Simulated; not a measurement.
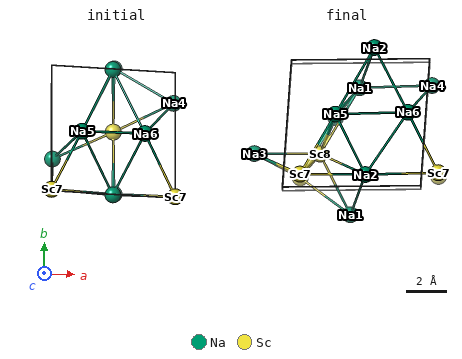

The structure of a crystal of Na3Sc (built on the A15_223 type) (coarse preliminary run) before (left) and after (right) a relaxation, at one scale.

The picture is a ball-and-stick view of the cell of the calculation, reduced to other axes, seen along the c axis. Lengths and directions refer to the drawn axes.

Case: A15 type (Pm-3n, No. 223); cell x1, atoms moved at random (sigma 0.05 Å) and cell strained at random (1.5 %), then relaxed without symmetry.

The calculation used an electronic-structure code, DFT PBE, scalar-relativistic, plane waves, PAW. Settings: plane-wave cutoff 420 eV; k-point mesh 4 × 4 × 4; occupations gaussian; smearing width 0.1 eV; no spin polarisation; cell and atoms relaxed; force threshold 0.015 eV/Å; at most 120 steps.

What changed between the two?

Answer. The run was cut off at its time limit before the relaxation converged, so the last structure is only a point on the way. Sc8 moves most relative to the cell: 2.38 Å along [−3 −3 −1]. By element the largest moves are Sc 2.38 Å, Na 1.63 Å. Cell: a 6.307 → 7.045 Å (+11.7 %), b 6.393 → 6.487 Å (+1.5 %), c 6.396 → 5.643 Å (−11.8 %), α 91.3° → 87.6°, β 91.3° → 91.4°, γ 93.4° → 85.3°. Volume −0.2 %. Among the contacts that change: Na4–Sc8 3.402 → 6.695 Å, Na2–Sc8 3.513 → 6.710 Å, Na1–Na5 6.084 → 3.395 Å, Na2–Na3 5.948 → 3.459 Å. New bonds form: Sc7–Sc8 (5.26 → 3.21 Å), Sc7–Sc8 (5.44 → 3.19 Å). The space group stays P1 (No. 1). After 20 accepted moves (21 points after the start) the energy has fallen by 1.244 eV per cell of the calculation. Largest force component: 0.2 eV/Å at the start, 0.11 eV/Å at the end. The pressure goes from 0.22 to 0.09 GPa. The line search rejected the trial step at point 14 of the run. The run took 5.9 min on 1 thread of Intel(R) Xeon(R) 6975P-C (Granite Rapids), with other jobs on the host, peak memory 0.64 GiB.
